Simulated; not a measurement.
A series of calculations on Ge2H5Cl2F

Part 1: Relaxation

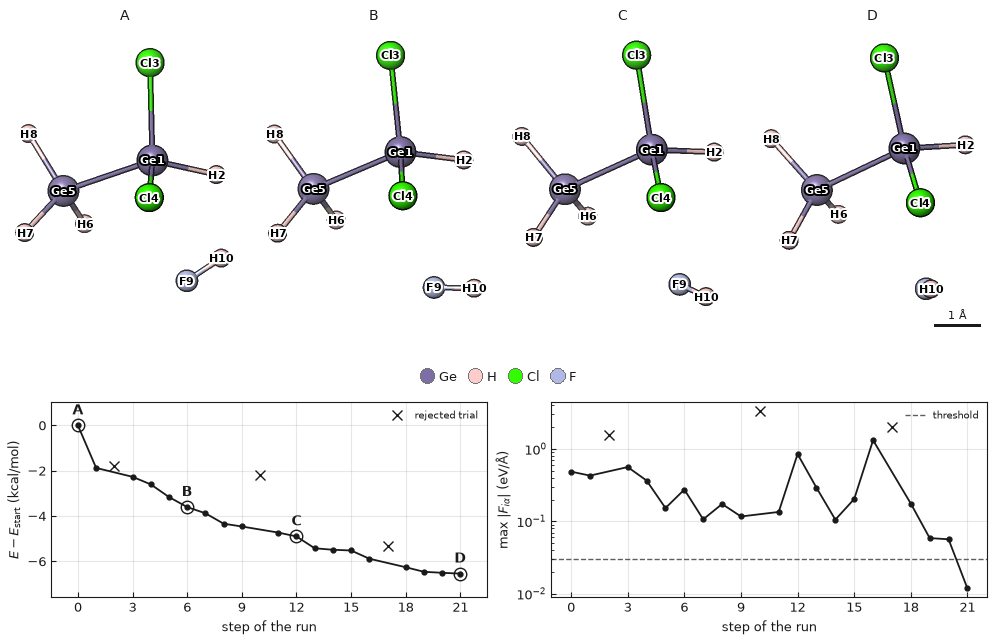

Frames of a relaxation of Ge$_{2}$H$_{5}$Cl$_{2}$F, marked on the history of the run. A ball-and-stick model, seen at a tilt.

The run was meant to prepare an end point of a later path (reaction) calculation, from a guessed geometry; whether the relaxed structure still is that end point isn't judged here.

Theory: RHF/def2-SVP.

Input
```yaml
crystal:
  periodic: [false, false, false]
  atoms:
    - { symbol: Ge, position_ang: [0.096374, -0.042455, -0.067964] }
    - { symbol: H, position_ang: [0.12553, 0.213203, 1.453666] }
    - { symbol: Cl, position_ang: [2.183186, -0.1612, -0.658235] }
    - { symbol: Cl, position_ang: [-0.684828, 1.765682, -0.960413] }
    - { symbol: Ge, position_ang: [-1.051035, -2.031246, -0.934268] }
    - { symbol: H, position_ang: [-1.660396, -2.804476, 0.236039] }
    - { symbol: H, position_ang: [-2.13466, -1.565347, -1.905142] }
    - { symbol: H, position_ang: [-0.012922, -2.893925, -1.653521] }
    - { symbol: F, position_ang: [-2.311547, -0.037272, 1.522202] }
    - { symbol: H, position_ang: [-1.642903, 0.267434, 2.056734] }
basis:
  gaussian: { orbitals: def2-SVP }
hamiltonian:
  xc: hf
relax:
  f_tol: 0.03
  max_steps: 50
```

Run as
```bash
dft run input.yaml --threads 4 --pin off --max-ram 5120MiB --backend cpu --events-out ev --progress --plain --runs-dir out
```

Describe the path.

Answer. The energy falls by 6.54 kcal/mol in 18 accepted moves (21 points after the start). Largest force component: 0.49 eV/Å at the start, 0.012 eV/Å at the end. The line search rejected the trial steps at points 2, 10, 17 of the run, counted from 0. The largest move after the best rigid fit is that of H10, 1.36 Å. By element the largest moves are H 1.36 Å, Cl 0.66 Å, Ge 0.34 Å, F 0.25 Å. Some distances before and after: Ge1–Cl4 2.162 → 2.197 Å, Ge1–H2 1.543 → 1.522 Å. Bond angles that change, for instance: Cl3–Ge1–Ge5 108.0° → 110.3°, Cl4–Ge1–Ge5 111.3° → 109.1°. The run took 48 s on 4 threads of Arm Neoverse V1 (shared host), peak memory 0.41 GiB. From step 0 to 6: H10 moves most (0.68 Å), energy −3.60 kcal/mol. From step 6 to 12: H10 moves most (0.54 Å), energy −1.30 kcal/mol. From step 12 to 21: H10 moves most (0.61 Å), energy −1.64 kcal/mol.

Limits of the set-up: Hartree-Fock leaves out electron correlation.

Part 2: Relaxation

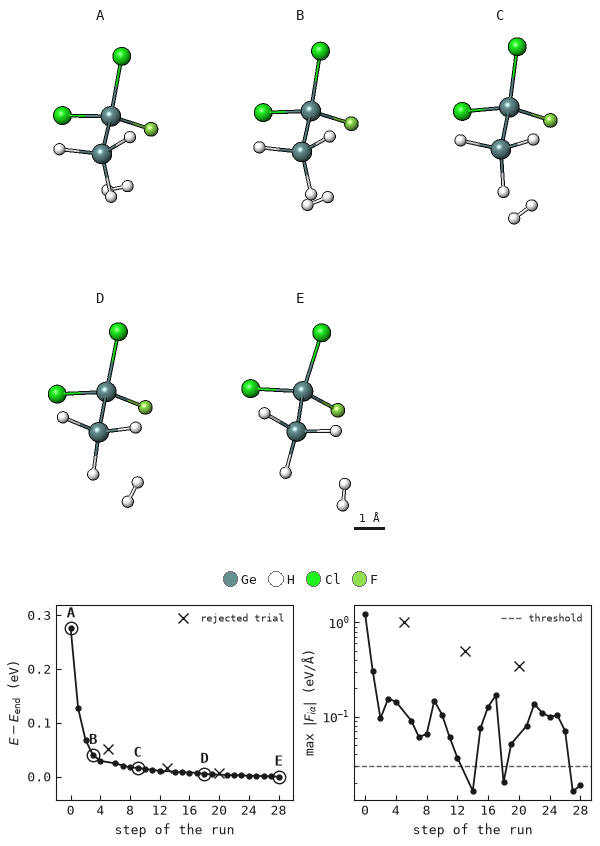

Frames of a relaxation of Ge2H5Cl2F, marked on the history of the run. The picture is a ball-and-stick view, seen from a free direction.

The run was meant to prepare an end point of a later path (reaction) calculation, from a guessed geometry; whether the relaxed structure still is that end point isn't judged here.

Level of theory: RHF/def2-SVP.

Input
```yaml
crystal:
  periodic: [false, false, false]
  atoms:
    - { symbol: Ge, position_ang: [-0.474355, 0.278928, -0.353901] }
    - { symbol: H, position_ang: [-0.118035, -0.872687, 2.130706] }
    - { symbol: Cl, position_ang: [1.602942, 0.534824, 0.123868] }
    - { symbol: Cl, position_ang: [-0.85623, 1.543985, -2.055586] }
    - { symbol: Ge, position_ang: [-1.195653, -2.001166, -0.897771] }
    - { symbol: H, position_ang: [-1.485124, -2.750449, 0.398896] }
    - { symbol: H, position_ang: [-2.453694, -1.886106, -1.758404] }
    - { symbol: H, position_ang: [-0.059305, -2.674607, -1.66459] }
    - { symbol: F, position_ang: [-1.37029, 1.006328, 0.894886] }
    - { symbol: H, position_ang: [-0.683456, -0.46865, 2.270996] }
basis:
  gaussian: { orbitals: def2-SVP }
hamiltonian:
  xc: hf
relax:
  f_tol: 0.03
  max_steps: 50
output:
  orbitals: {}
```

Command:
```bash
dft run input.yaml --threads 4 --pin off --max-ram 5120MiB --backend cpu --events-out ev --progress --plain --runs-dir out
```

**What happens along the run?**

The atom that moves furthest after the best rigid fit is H2 (1.81 Å). Largest moves by element: H 1.81 Å, Cl 0.66 Å, F 0.46 Å, Ge 0.44 Å. Some distances before and after: H2–H10 0.709 → 0.748 Å, Ge1–F9 1.700 → 1.719 Å, Ge1–Ge5 2.453 → 2.446 Å. Among the angles between lasting bonds that change: Cl4–Ge1–Ge5 108.6° → 113.4°, Ge5–Ge1–F9 113.9° → 110.9°, Cl3–Ge1–Ge5 116.4° → 113.6°. Among other motions, groups turn about Ge1–Ge5 by about 20°. The energy falls by 0.275 eV in 25 accepted moves (28 points after the start). Largest force component: 1.2 eV/Å at the start, 0.019 eV/Å at the end. The line search rejected the trial steps at points 5, 13, 20 of the run, counted from 0. The forces were under the threshold at step 14 (counted from 0), but the run went on from there. From step 0 to 3: H2 moves most (0.57 Å), energy −0.235 eV. From step 3 to 9: H2 moves most (0.61 Å), energy −0.024 eV. From step 9 to 18: H2 moves most (0.41 Å), energy −0.011 eV. From step 18 to 28: H2 moves most (0.49 Å), energy −0.005 eV.

Limits of the set-up: Hartree-Fock leaves out electron correlation.

Part 3: Path

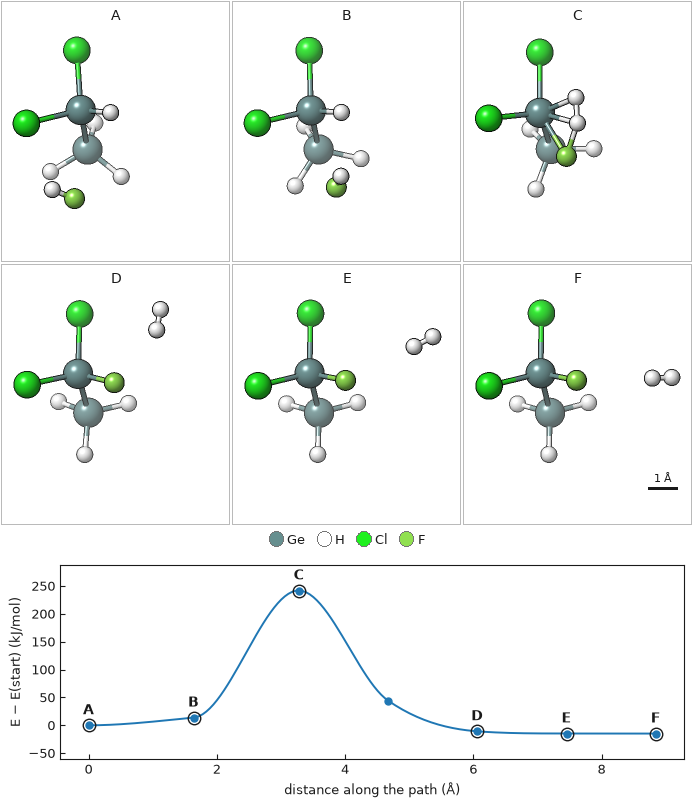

A nudged-elastic-band calculation for Ge2H5Cl2F, made up at the start of Ge$_{2}$H$_{4}$Cl$_{2}$ and HF. Images are numbered from 0 (start) to 6 (end). Frames A to F are images 0, 1, 2, 4, 5, 6. The picture is a ball-and-stick view, seen from a free direction.

These are results of RHF/def2-SVP, not measurements. Run with 5 movable images; climbing image; force threshold 0.03 eV/Å; iteration limit 60; starting path through a guess of the saddle point.

Read off the barrier and say what moves.

Answer. Breaking: F–H (0.91 → 2.70 Å), Ge–H (1.52 → 4.63 Å). Forming: F–Ge (3.21 → 1.72 Å), H–H (3.39 → 0.75 Å). The energy climbs by 241.9 kJ/mol to image 2 and then falls by 256.7 kJ/mol, so the end point sits at −14.8 kJ/mol. The band converged in 41 iterations. The largest component of the band force went from 40 to 0.03 eV/Å. The climbing image converged on the top of the path. Its vibrational analysis gives one imaginary mode (1475i cm⁻¹), as a transition state must have.

Limits of the set-up: the start holds two separate molecules, 2.5 Å apart at their closest, whose relative position is a soft coordinate and is computed without a dispersion correction; Hartree-Fock leaves out electron correlation.
